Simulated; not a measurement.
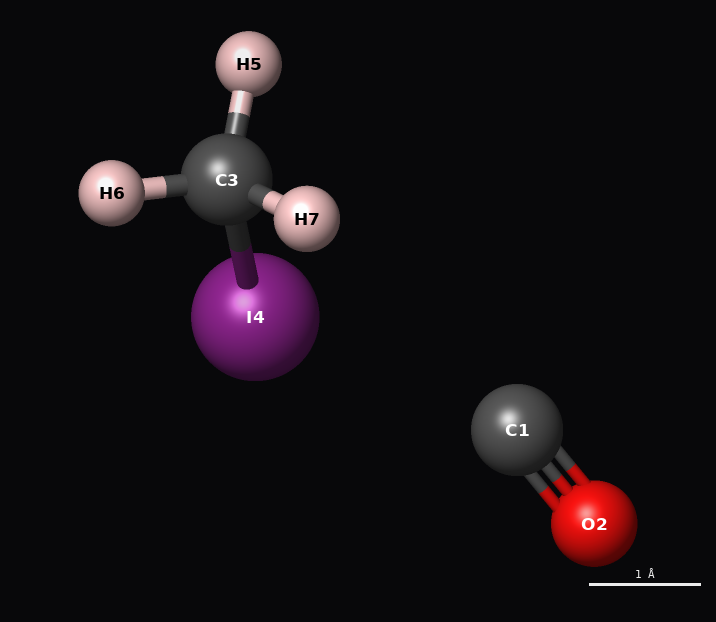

Numbered structure. Computed geometry: PBE-D4/def2-SVP optimisation. No frequency run is at hand to confirm it as a minimum.

Give these bond angles: I4–C3–H5, I4–C3–H6, I4–C3–H7, H5–C3–H6, H5–C3–H7, H6–C3–H7.

```tsv
angle	degrees
I4–C3–H5	107.7
I4–C3–H6	107.7
I4–C3–H7	106.6
H5–C3–H6	111.3
H5–C3–H7	111.6
H6–C3–H7	111.7
```

The calculation behind this (7 atoms in its input) needed 13 s of wall time on 4 threads of Intel Xeon Platinum 8488C. The host was shared, and the program was a development build.
